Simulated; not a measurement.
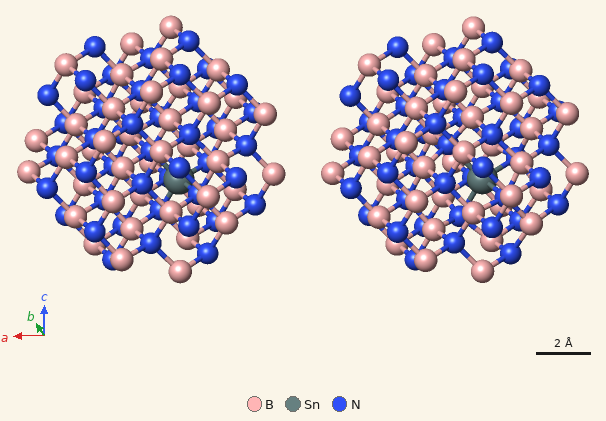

Two geometries of a defect cell of composition B31SnN32 (cell charge +1), drawn at one scale. One is the start of a relaxation, the other its converged end. A ball-and-stick model of the atoms within 5.0 Å of the atom that moves most (axes of the cell of the calculation (origin shifted)), seen from a free direction.

Level of theory: DFT, PBEsol, PAW, plane waves. Set-up: plane-wave cutoff 420 eV; k-point mesh 1 × 1 × 1; mesh shifted by (0.25, 0.25, 0.25); no spin polarisation; atoms relaxed in a fixed cell; force threshold 0.03 eV/Å; at most 80 steps.

### Which geometry has the lower energy?

The right one is the relaxed one. The atom that moves furthest is an N atom (0.34 Å along [1 1 1]). Largest moves by element: N 0.34 Å, B 0.14 Å, Sn 0.03 Å. The cell doesn't change. Near-neighbour distances that change, for instance: N–Sn 1.525 → 1.879 Å, N–Sn 1.543 → 1.883 Å, N–Sn 1.590 → 1.880 Å, B–N 1.638 → 1.531 Å. Among the angles between lasting bonds that change: B–N–B 105.3° → 116.5°, B–N–Sn 111.3° → 100.6°, N–B–N 111.0° → 100.4°. Over 4 geometry steps the energy falls by 18.528 eV per cell of the calculation. The largest force component goes from 21 to 0.023 eV/Å.

Limits of the set-up: the periodic images lie only 7.2 Å apart, so the values are limited by the cell's size; the cell is charged, on a uniform background, and energies carry no finite-size correction.

The PBEsol relaxation behind this (64 atoms in its input) needed 10 s (wall time) on one NVIDIA GB300 GPU, with 8 threads of Arm Neoverse V2. The command was `dft run in.yaml --threads 8 --pin off --max-ram 118750MiB --runs-dir r --events-out ev --progress --plain --backend cuda --devices 0,`. The host was shared, and the program was a development build.
